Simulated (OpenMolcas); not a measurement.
## W⁴⁺ complex: multiconfigurational calculation

W⁴⁺ with 6 ligands (NCH; octahedron, 2.13 Å), with no charges around it. Computed at this level: state-averaged CASSCF, active space 2 electrons in the shell 5d, basis ANO-RCC-VDZP on the metal and ANO-RCC-VDZP on the ligands, DKH2 scalar Hamiltonian, spin-orbit coupling by RASSI with atomic mean-field integrals (OpenMolcas).

## Input
```
&GATEWAY
Coord
19

W 0.0 0.0 0.0
N 2.130000 0.000000 0.000000
C 3.280000 0.000000 0.000000
H 4.350000 0.000000 0.000000
N 0.000000 2.130000 0.000000
C 0.000000 3.280000 0.000000
H 0.000000 4.350000 0.000000
N -2.130000 0.000000 0.000000
C -3.280000 0.000000 0.000000
H -4.350000 0.000000 0.000000
N 0.000000 -2.130000 0.000000
C 0.000000 -3.280000 0.000000
H 0.000000 -4.350000 0.000000
N 0.000000 0.000000 2.130000
C 0.000000 0.000000 3.280000
H 0.000000 0.000000 4.350000
N 0.000000 0.000000 -2.130000
C 0.000000 0.000000 -3.280000
H 0.000000 0.000000 -4.350000
Basis=W.ANO-RCC-VDZP,C.ANO-RCC-VDZP,H.ANO-RCC-VDZP,N.ANO-RCC-VDZP
Group=XYZ
NoMove
AngMom=0.0 0.0 0.0
AMFI
RICD
&SEWARD
&RASSCF
FileOrb=start.orb
Symmetry=1
Spin=3
nActEl=2 0 0
Inactive=36 40
Ras2=5 0
CIRoot=10 10 1
SDav=10
CIMx=300
Iter=150 100
PrWF=0.3
OrbListing=Nothing
MaxOrb=0
LevShft=1.0
>>> COPY $Project.JobIph JOB001
&RASSCF
FileOrb=start.orb
Symmetry=1
Spin=1
nActEl=2 0 0
Inactive=36 40
Ras2=5 0
CIRoot=15 15 1
SDav=15
CIMx=300
Iter=150 100
PrWF=0.3
OrbListing=Nothing
MaxOrb=0
LevShft=1.0
>>> COPY $Project.JobIph JOB002
&RASSI
NrOfJobIphs=2 10 15
1 2 3 4 5 6 7 8 9 10
1 2 3 4 5 6 7 8 9 10 11 12 13 14 15
IphNames
JOB001
JOB002
EJob
SpinOrbit
DIPRint=1.0
SOCoupling=1000.0
Subsets=2
Property=9
'ANGMOM' 1 'ANGMOM' 2 'ANGMOM' 3 'MLTPL  1' 1 'MLTPL  1' 2 'MLTPL  1' 3
'AMFI' 1 'AMFI' 2 'AMFI' 3
SOProperty=3
'ANGMOM' 1 'ANGMOM' 2 'ANGMOM' 3
```

The file start.orb holds starting orbitals from an earlier step. A driver script formed the levels outside the program, from RASSI's spin-orbit matrix and the active-space energies, averaged over the components of each term or state.

Hardware: 1 thread of Arm Neoverse V1, 24 GiB of memory available, shared host.

Command:
```bash
OMP_NUM_THREADS=1 MOLCAS_MEM=2457 MOLCAS_PROJECT=a pymolcas a.inp > a.log  # once for each step of the input, in one work folder
```

## Output (extracts)
```
--- SEWARD ---
Basis set label: W.ANO-RCC...7S6P4D2F1G.

      Electronic valence basis set:
      ------------------
      Associated Effective Charge  74.000000 au
      Associated Actual Charge     74.000000 au
      Nuclear Model: Point charge

      Shell  nPrim  nBasis  Cartesian Spherical Contaminant
         s      24       7        X
         p      21       6        X
         d      15       4                 X
         f      11       2                 X
         g       4       1                 X
                  Relativistic Douglas-Kroll-Hess integrals:
                    - DKH order of Hamiltonian: 2
                    - DKH order of Properties : 0
                  Atomic mean-field integrals
--- RASSCF ---
Wave function specifications:
      -----------------------------

      Number of closed shell electrons         152
      Number of electrons in active shells       2
      Max number of holes in RAS1 space          0
      Max nr of electrons in RAS3 space          0
      Number of inactive orbitals               76
      Number of active orbitals                  5
      Number of secondary orbitals             185
      Spin quantum number                      1.0
      State symmetry                             1
Orbital specifications:
      -----------------------

      Symmetry species                           1   2
                                                ag  au
      Frozen orbitals                            0   0
      Inactive orbitals                         36  40
      Active orbitals                            5   0
      RAS1 orbitals                              0   0
      RAS2 orbitals                              5   0
      RAS3 orbitals                              0   0
      Secondary orbitals                        94  91
      Deleted orbitals                           0   0
      Number of basis functions                135 131
      Number of CSFs                            10
      Number of root(s) required                10
      Iter CI   SX   CI       RASSCF       Energy    max ROT     max BLB   max BLB  Level Ln srch  Step   QN
          iter iter root      energy       change     param      element    value   shift minimum  type update
 Nr of preliminary CI iterations:   1
      Total energies have been shifted. Add               -16000.00 au
        1   1   11    0  -682.89664029    0.00E+00   1.02E-01*  29  41 1  2.75E-01*  0.90   0.00    SX    NO
        2   1   11    0  -683.34373566   -4.47E-01*  7.91E-02   30  39 1  1.87E-01*  0.71   0.00    SX    NO
        3   1   11    0  -683.46486860   -1.21E-01* -3.99E-02   29  41 1  9.66E-02*  0.73   0.00    SX    NO
        4   1   11    0  -683.49467533   -2.98E-02* -1.69E-02   29  41 1  4.25E-02*  0.77   0.00    SX    NO
        5   1   10    0  -683.50371919   -9.04E-03*  2.35E-02   11  42 2  2.83E-02*  0.77   1.47    QN   YES
        6   1   10    0  -683.50886310   -5.14E-03* -6.38E-03   33  38 1  6.18E-03*  0.78   1.15    QN   YES
        7   1    9    0  -683.50922198   -3.59E-04* -3.48E-03   29  41 1 -3.96E-03*  0.78   1.56    LS   YES
        8   1    9    0  -683.50927433   -5.24E-05* -2.25E-03   29  41 1 -4.76E-03*  0.78   1.02    QN   YES
        9   1    8    0  -683.50934751   -7.32E-05* -1.99E-03   29  41 1 -2.38E-03*  0.78   1.89    LS   YES
       10   1    8    0  -683.50936846   -2.09E-05* -8.82E-04   33  38 1  1.18E-03*  0.78   1.01    QN   YES
       11   1    8    0  -683.50937849   -1.00E-05* -8.19E-04   33  38 1  5.88E-04*  0.78   1.93    LS   YES
       12   1    8    0  -683.50938172   -3.22E-06*  2.00E-04   18  49 2 -3.19E-04*  0.78   1.05    QN   YES
       13   1    7    0  -683.50938244   -7.24E-07*  8.00E-05   18  49 2 -8.81E-05   0.78   1.40    LS   YES
       14   1    7    0  -683.50938251   -6.75E-08*  7.01E-05   19  53 2 -7.35E-05   0.78   1.00    QN   YES
       15   1    6    0  -683.50938257   -6.59E-08* -4.48E-05   19  53 2 -2.47E-05   0.78   1.31    QN   YES
       16   1    5    0  -683.50938259   -1.07E-08*  9.28E-06   28  51 1  1.07E-05   0.78   1.22    QN   YES
       17   1    5    0  -683.50938259   -1.12E-09   2.74E-06   28  57 1 -4.31E-06   0.78   2.50    QN   YES
      Convergence after 17 iterations
       18   1    5    0  -683.50938259   -1.82E-10   2.74E-06   28  57 1 -1.21E-06   0.78   2.50    QN   YES
      Natural orbitals and occupation numbers for root  1
      sym 1:   0.006414   0.006414   0.993586   0.993586  -0.000000
      Natural orbitals and occupation numbers for root  2
      sym 1:   0.998252   0.001748  -0.000000   0.998252   0.001748
      Natural orbitals and occupation numbers for root  3
      sym 1:   0.998360   0.001640   0.998360   0.001640  -0.000000
::    RASSCF root number  1 Total energy: -16683.64966505
::    RASSCF root number  2 Total energy: -16683.64966505
::    RASSCF root number  3 Total energy: -16683.64966505
::    RASSCF root number  4 Total energy: -16683.48849126
::    RASSCF root number  5 Total energy: -16683.48849126
::    RASSCF root number  6 Total energy: -16683.48849126
::    RASSCF root number  7 Total energy: -16683.45260792
::    RASSCF root number  8 Total energy: -16683.45260792
::    RASSCF root number  9 Total energy: -16683.45260792
::    RASSCF root number 10 Total energy: -16683.32153317
--- RASSCF ---
Wave function specifications:
      -----------------------------

      Number of closed shell electrons         152
      Number of electrons in active shells       2
      Max number of holes in RAS1 space          0
      Max nr of electrons in RAS3 space          0
      Number of inactive orbitals               76
      Number of active orbitals                  5
      Number of secondary orbitals             185
      Spin quantum number                      0.0
      State symmetry                             1
Orbital specifications:
      -----------------------

      Symmetry species                           1   2
                                                ag  au
      Frozen orbitals                            0   0
      Inactive orbitals                         36  40
      Active orbitals                            5   0
      RAS1 orbitals                              0   0
      RAS2 orbitals                              5   0
      RAS3 orbitals                              0   0
      Secondary orbitals                        94  91
      Deleted orbitals                           0   0
      Number of basis functions                135 131
      Number of CSFs                            15
      Number of root(s) required                15
      Iter CI   SX   CI       RASSCF       Energy    max ROT     max BLB   max BLB  Level Ln srch  Step   QN
          iter iter root      energy       change     param      element    value   shift minimum  type update
 Nr of preliminary CI iterations:   1
      Total energies have been shifted. Add               -16000.00 au
        1   1   11    0  -683.46624048    0.00E+00   6.39E-03   30  41 1  3.80E-03*  0.76   0.00    SX    NO
        2   1   10    0  -683.46665192   -4.11E-04* -3.19E-03   30  41 1  2.95E-03*  0.76   0.00    SX    NO
        3   1   10    0  -683.46679327   -1.41E-04* -1.95E-03   30  41 1  1.73E-03*  0.76   0.00    SX    NO
        4   1   10    0  -683.46684685   -5.36E-05* -1.22E-03   30  41 1  1.12E-03*  0.76   0.00    SX    NO
        5   1    9    0  -683.46686801   -2.12E-05* -1.80E-03   31  37 1  7.29E-04*  0.76   2.50    LS   YES
        6   1    8    0  -683.46688014   -1.21E-05* -5.00E-04   20  44 2 -1.84E-03*  0.76   1.03    QN   YES
        7   1    8    0  -683.46688190   -1.77E-06* -1.95E-04   20  44 2  1.08E-03*  0.76   0.66    QN   YES
        8   1    7    0  -683.46688279   -8.90E-07* -7.32E-05   31  37 1  1.10E-04*  0.76   1.14    QN   YES
        9   1    6    0  -683.46688293   -1.33E-07* -6.76E-05   31  37 1  6.79E-05   0.76   1.92    LS   YES
       10   1    7    0  -683.46688297   -4.71E-08*  4.79E-05   20  44 2 -1.72E-04*  0.76   1.17    QN   YES
       11   1    6    0  -683.46688301   -3.42E-08*  1.85E-05   19  42 2 -4.88E-05   0.76   1.35    QN   YES
       12   1    5    0  -683.46688301   -4.16E-09  -4.99E-06   17  53 2 -5.65E-06   0.76   2.50    QN   YES
      Convergence after 12 iterations
       13   1    5    0  -683.46688301    1.13E-10  -4.99E-06   20  44 2  4.75E-06   0.76   2.50    QN   YES
      Natural orbitals and occupation numbers for root  1
      sym 1:   0.013943   0.000000   0.000562   1.086431   0.899063
      Natural orbitals and occupation numbers for root  2
      sym 1:   1.045187   0.006995   0.000000   0.946654   0.001164
      Natural orbitals and occupation numbers for root  3
      sym 1:   1.132040   0.000000   0.026786   0.000266   0.840908
::    RASSCF root number  1 Total energy: -16683.60927584
::    RASSCF root number  2 Total energy: -16683.60927584
::    RASSCF root number  3 Total energy: -16683.60927584
::    RASSCF root number  4 Total energy: -16683.60866525
::    RASSCF root number  5 Total energy: -16683.60866525
::    RASSCF root number  6 Total energy: -16683.55514312
::    RASSCF root number  7 Total energy: -16683.44476854
::    RASSCF root number  8 Total energy: -16683.44476854
::    RASSCF root number  9 Total energy: -16683.44476854
::    RASSCF root number 10 Total energy: -16683.43355207
::    RASSCF root number 11 Total energy: -16683.43355207
::    RASSCF root number 12 Total energy: -16683.43355207
::    RASSCF root number 13 Total energy: -16683.27323371
::    RASSCF root number 14 Total energy: -16683.27323371
::    RASSCF root number 15 Total energy: -16683.22151485
--- RASSI ---
SPIN-FREE ENERGIES:
  (Shifted by EMIN (a.u.) =     -16683.6496650500)

 SF State       Relative EMIN(au)   Rel lowest level(eV)    D:o, cm**(-1)

     1             0.0000000000        0.0000000000              0.0000
     2             0.0000000000        0.0000000000              0.0000
     3             0.0000000000        0.0000000000              0.0000
    11             0.0403892139        1.0990464995           8864.4078
    12             0.0403892139        1.0990464995           8864.4078
    13             0.0403892139        1.0990464995           8864.4078
    14             0.0409998036        1.1156614915           8998.4168
    15             0.0409998036        1.1156614915           8998.4168
    16             0.0945219294        2.5720727305          20745.1656
     4             0.1611737906        4.3857622683          35373.5583
     5             0.1611737906        4.3857622683          35373.5583
     6             0.1611737906        4.3857622683          35373.5583
     7             0.1970571277        5.3621976137          43249.0405
     8             0.1970571277        5.3621976137          43249.0405
     9             0.1970571277        5.3621976137          43249.0405
    17             0.2048965115        5.5755181139          44969.5863
    18             0.2048965115        5.5755181139          44969.5863
    19             0.2048965115        5.5755181139          44969.5863
    20             0.2161129833        5.8807338624          47431.3174
    21             0.2161129833        5.8807338624          47431.3174
    22             0.2161129833        5.8807338624          47431.3174
    10             0.3281318802        8.9289233318          72016.6234
    23             0.3764313428       10.2432186643          82617.1302
    24             0.3764313428       10.2432186643          82617.1302
    25             0.4281502035       11.6505605600          93968.1081
     Dipole printing threshold changed to   1.00000000E+00
Eigenvalues of complex Hamiltonian:
   -----------------------------------
  (Shifted by EMIN (a.u.) =     -16683.6496650500)

 SO State       Relative EMIN(au)   Rel lowest level(eV)    D:o, cm**(-1)

     1            -0.0117794356        0.0000000001              0.0000
     2            -0.0117794356        0.0000000000              0.0000
     3            -0.0108180524        0.0261605699            210.9992
     4            -0.0108180524        0.0261605699            210.9992
     5            -0.0108180524        0.0261605696            210.9992
     6             0.0056408090        0.4740290037           3823.3018
     7             0.0056408090        0.4740290037           3823.3018
     8             0.0056408090        0.4740290037           3823.3018
     9             0.0101713088        0.5973101842           4817.6315
    10             0.0395373459        1.3964007627          11262.7317
    11             0.0395373459        1.3964007629          11262.7317
    12             0.0395373459        1.3964007628          11262.7317
    13             0.0411974536        1.4415745946          11627.0832
    14             0.0411974536        1.4415745945          11627.0832
    15             0.0950823567        2.9078575048          23453.4525
    16             0.1551616585        4.5426985924          36639.3351
    17             0.1582219559        4.6259735258          37310.9927
    18             0.1582219559        4.6259735257          37310.9927
    19             0.1582219559        4.6259735256          37310.9927
    20             0.1633215191        4.7647397111          38430.2175
    21             0.1633215191        4.7647397110          38430.2175
    22             0.1633215191        4.7647397109          38430.2175
    23             0.1638376194        4.7787835157          38543.4884
    24             0.1638376194        4.7787835155          38543.4884
    25             0.1898252493        5.4859429507          44247.1139
    26             0.1929959780        5.5722228724          44943.0084
    27             0.1929959780        5.5722228726          44943.0084
    28             0.1929959780        5.5722228724          44943.0084
    29             0.1948573275        5.6228727728          45351.5274
    30             0.1948573275        5.6228727725          45351.5274
    31             0.1948573274        5.6228727721          45351.5274
    32             0.2035406422        5.8591578041          47257.2947
    33             0.2035406422        5.8591578043          47257.2947
    34             0.2124573560        6.1017939472          49214.2872
    35             0.2124573560        6.1017939468          49214.2872
    36             0.2124573560        6.1017939467          49214.2872
    37             0.2183977277        6.2634396947          50518.0481
    38             0.2183977276        6.2634396946          50518.0481
    39             0.2183977276        6.2634396944          50518.0481
    40             0.3313804589        9.3378564350          75314.8914
    41             0.3313804589        9.3378564350          75314.8914
Weights of the five most important spin-orbit-free states for each spin-orbit state.

 SO State  Total energy (au)           Spin-free states, spin, and weights
 -------------------------------------------------------------------------------------------------------
    1        -0.011779       2 1.0  0.4653    3 1.0  0.4645   14 0.0  0.0374    1 1.0  0.0151    6 1.0  0.0083
    2        -0.011779       1 1.0  0.6148    3 1.0  0.1655    2 1.0  0.1646   15 0.0  0.0374    4 1.0  0.0066
    3        -0.010818       2 1.0  0.4490    3 1.0  0.4305    1 1.0  0.0740   11 0.0  0.0289   19 0.0  0.0044
    4        -0.010818       2 1.0  0.4746    1 1.0  0.4602   13 0.0  0.0227    3 1.0  0.0187   12 0.0  0.0070
    5        -0.010818       3 1.0  0.5043    1 1.0  0.4194    2 1.0  0.0299   12 0.0  0.0238   13 0.0  0.0092
    6         0.005641       3 1.0  0.4514    2 1.0  0.3797    1 1.0  0.1612    4 1.0  0.0024    5 1.0  0.0016
    7         0.005641       3 1.0  0.4103    1 1.0  0.3350    2 1.0  0.2470    4 1.0  0.0023    6 1.0  0.0015
    8         0.005641       1 1.0  0.4961    2 1.0  0.3656    3 1.0  0.1307    6 1.0  0.0025    5 1.0  0.0023
    9         0.010171       1 1.0  0.3188    3 1.0  0.3188    2 1.0  0.3188   16 0.0  0.0368    8 1.0  0.0022
   10         0.039537      13 0.0  0.5570   12 0.0  0.3898    2 1.0  0.0181    1 1.0  0.0156    6 1.0  0.0060
   11         0.039537      12 0.0  0.5571   13 0.0  0.3898    3 1.0  0.0180    1 1.0  0.0169    6 1.0  0.0060
   12         0.039537      11 0.0  0.9468    2 1.0  0.0168    3 1.0  0.0157    5 1.0  0.0061    4 1.0  0.0059
```

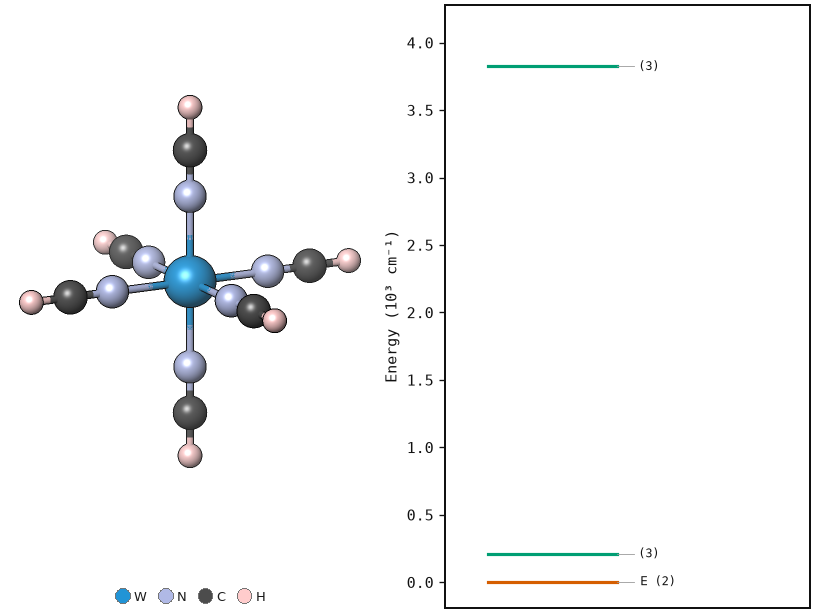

**Figure 1.** W⁴⁺ (5d²) with 6 ligands, HCN (bound by N), at 2.13 Å (arrangement: octahedron, Oh), and its levels. Labels give the representation in O, Td, D4 or D3 as the site allows (double group for half-integer spin) where it could be assigned and, in brackets, the degeneracy; spin-free states, where drawn, share the zero of the spin-orbit levels. The ground level is E, doubly degenerate, 96 % from states of spin multiplicity 3. Its principal g values are all close to zero. The next level lies at 211 cm⁻¹. The active orbitals hold 75 to 85 % metal character (Löwdin), and the Mulliken charge of the metal is +1.96.

## Key numbers

- outcome: converged
- energy of the lowest spin-free term: −16683.64967 hartree
- energy of the lowest spin-orbit level: −16683.66144 hartree
- largest spread among components of a term: 0.0 cm⁻¹
- wall time: 2.7 min
- peak memory: 0.6 GiB

## Notes

Without dynamic correlation the splittings between terms come out too large, often by 20 to 50 %. To bear in mind: covalent bonds, ligand orbitals missing from the active space; distances are set from ionic radii, not optimised.
